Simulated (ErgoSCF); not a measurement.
# C2H3N (2H-azirine): levels of theory compared

We compute a comparison of 6 runs (HF/STO-3G, HF/3-21G, HF/def2-SVP, B3LYP/6-31G*, PBE0/def2-SVP, SVWN5/6-311G**) of C2H3N (2H-azirine). 

The calculation is run with ErgoSCF 3.8.

2 further runs of the same task are left out: 1 that didn't finish, 1 set aside as unsound or not needed.

### 1 Starting point

C2H3N: 6 atoms, total charge 0, spin state singlet. SMILES: `C1=NC1`. The shape is that of a GFN2-xTB optimisation.

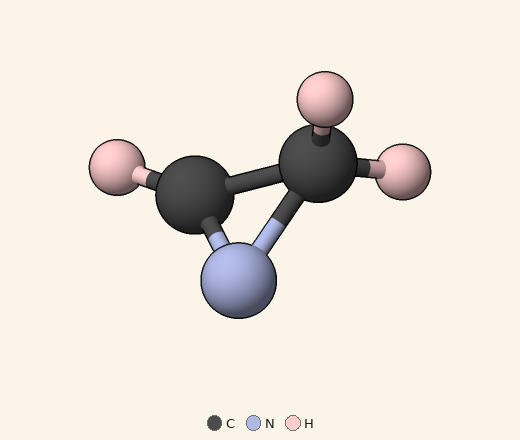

Viewed from a chosen angle; carbon dark grey, nitrogen light blue, hydrogen pink.

### 2 A single-point energy at HF/STO-3G (run 1)

Input file run.inp:

```
# C2H3N
set_nthreads("env")
molecule_inline
C   -1.04651143  -1.05516638  -0.54851190
N    0.76103050  -1.96431361   0.66932210
C    0.70226002   0.85302237   0.35379453
H   -2.73052197  -1.48003350  -1.55700205
H    2.06972254   1.67811459  -0.92203517
H    0.24402033   1.96835763   2.00443250
EOF
scf.max_number_of_iterations = 120
scf.output_mulliken_pop = 1
tmpdir = "."
basis = "STO-3G"
scf.use_diagonalization = 1
charge = 0
run "HF"
```

The basis set STO-3G is read from a file made from the Basis Set Exchange's data (not shown).

On the command line:

```sh
ergo run.inp
```

Log:

```text
[...]
INSC SCF_general constructor, number of basis functions: 18
[...]
INSC Energy   1 =       -102.46552263169
[...]
INDE E_LUMO =          0.28105910935
[...]
INSC Energy  12 =       -130.17595021754  ( diff     -0.000000000004718 )
[...]
RESC CONVERGED after  12 iterations.
RESC FINAL ENERGY:       -130.17595021754
[...]
INSC SCF: dipole_moment_x [atomic units] =      -0.53035455
INSC SCF: dipole_moment_y [atomic units] =       0.40239521
INSC SCF: dipole_moment_z [atomic units] =      -0.37068386
[...]
```

Wall time 0.82 s (1 thread of Arm Neoverse V2, shared host); peak memory 0.26 GiB.

### 3 A single-point energy at HF/3-21G (run 2)

Input file mol.xyz:

```xyz
6
C2H3N
C     -0.553790    -0.558370    -0.290260
N      0.402720    -1.039470     0.354190
C      0.371620     0.451400     0.187220
H     -1.444930    -0.783200    -0.823930
H      1.095250     0.888020    -0.487920
H      0.129130     1.041610     1.060700
```

Input file input.ego:

```
set_nthreads("env")
scf.max_number_of_iterations = 120
basis = "3-21G"
tmpdir = "."
scf.output_mulliken_pop = 1
scf.use_diagonalization = 1
molecule "mol.xyz"
run "HF"
```

The basis set 3-21G is read from a file made from the Basis Set Exchange's data (not shown).

On the command line:

```sh
ergo input.ego
```

Log:

```text
[...]
INSC SCF_general constructor, number of basis functions: 33
[...]
INSC Energy   1 =        -76.03186909171
[...]
INDE E_LUMO =          0.15963174983
[...]
INSC Energy  18 =       -131.06402614366  ( diff     -0.000000000002188 )
[...]
RESC CONVERGED after  18 iterations.
RESC FINAL ENERGY:       -131.06402614366
[...]
INSC SCF: dipole_moment_x [atomic units] =      -0.67840670
INSC SCF: dipole_moment_y [atomic units] =       0.60569697
INSC SCF: dipole_moment_z [atomic units] =      -0.48320424
[...]
```

Wall time 1.3 s (1 thread of Arm Neoverse V2, shared host); peak memory 0.26 GiB.

Runs 3 to 4 aren't shown in full; the table further down has their settings and results.

### 4 A single-point energy at PBE0/def2-SVP (run 5)

Input file job.ego:

```
# C2H3N, PBE0
set_nthreads("env")
molecule_inline Angstrom
C     -0.553790    -0.558370    -0.290260
N      0.402720    -1.039470     0.354190
C      0.371620     0.451400     0.187220
H     -1.444930    -0.783200    -0.823930
H      1.095250     0.888020    -0.487920
H      0.129130     1.041610     1.060700
EOF
basis = "def2-SVP"
XC.angint = 41
tmpdir = "."
XC.sparse_mode = 0
scf.max_number_of_iterations = 120
scf.use_diagonalization = 1
XC.radint = 1e-11
scf.output_mulliken_pop = 1
run "PBE0"
```

The basis set def2-SVP is read from a file made from the Basis Set Exchange's data (not shown).

On the command line:

```sh
ergo job.ego
```

Log:

```text
[...]
INDF Weighted mixed functional:
[...]
INSC Energy   1 =        -49.15106697397
[...]
INDE E_LUMO =         -0.01425180329
[...]
INSC Energy  27 =       -132.42150664898  ( diff     -0.000000000001080 )
[...]
RESC CONVERGED after  27 iterations.
RESC FINAL ENERGY:       -132.42150664898
[...]
INSC SCF: dipole_moment_x [atomic units] =      -0.59199115
INSC SCF: dipole_moment_y [atomic units] =       0.46659658
INSC SCF: dipole_moment_z [atomic units] =      -0.41553557
[...]
```

It took 17 s on 1 thread of Arm Neoverse V2, shared host; peak memory 0.26 GiB.

### 5 A single-point energy at SVWN5/6-311G(d,p) (run 6)

Input file run.inp:

```
set_nthreads(1)
basis = "6-311G**"
scf.max_number_of_iterations = 120
scf.output_mulliken_pop = 1
tmpdir = "."
scf.use_diagonalization = 1
XC.radint = 1e-11
XC.sparse_mode = 0
XC.angint = 41
molecule_inline Angstrom
C     -0.553790    -0.558370    -0.290260
N      0.402720    -1.039470     0.354190
C      0.371620     0.451400     0.187220
H     -1.444930    -0.783200    -0.823930
H      1.095250     0.888020    -0.487920
H      0.129130     1.041610     1.060700
EOF
run "SVWN5"
```

The basis set 6-311G** is read from a file made from the Basis Set Exchange's data (not shown).

On the command line:

```sh
ergo < run.inp
```

Log:

```text
[...]
INSC SCF_general constructor, number of basis functions: 72
[...]
INSC Energy   1 =        -58.86641292293
[...]
INDE E_LUMO =         -0.06873113092
[...]
INSC Energy  35 =       -131.54054078091  ( diff     -0.000000000000028 )
[...]
RESC CONVERGED after  35 iterations.
RESC FINAL ENERGY:       -131.54054078091
[...]
INSC SCF: dipole_moment_x [atomic units] =      -0.58910062
INSC SCF: dipole_moment_y [atomic units] =       0.46753798
INSC SCF: dipole_moment_z [atomic units] =      -0.41382616
[...]
```

It took 17 s on 1 thread of Arm Neoverse V2, shared host; peak memory 0.26 GiB.

### 6 The series

```csv
run,level,integration grid,radint,energy (Eh),dipole moment (D),wall time
1,HF/STO-3G,–,–,-130.175950,1.94,0.82 s
2,HF/3-21G,–,–,-131.064026,2.62,1.3 s
3,HF/def2-SVP,–,–,-131.737776,2.52,9 s
4,B3LYP/6-31G* (spherical functions),Turbo,1e-11,-132.674134,2.20,15 s
5,PBE0/def2-SVP,Turbo,1e-11,-132.421507,2.19,17 s
6,SVWN5/6-311G**,Turbo,1e-11,-131.540541,2.18,17 s
```

### 7 Outcome

| quantity | value |
| --- | --- |
| run 6: total energy | -131.54054 Eh |
| run 6: dipole moment | 2.18 D |

In words: The dipole moment (its size) runs from 1.94 D (HF/STO-3G) to 2.62 D (HF/3-21G). Totals of different functionals can't be ranked against each other. In run 1 the basis is minimal, so the values are rough. All runs together took 60 s, the longest 17 s.
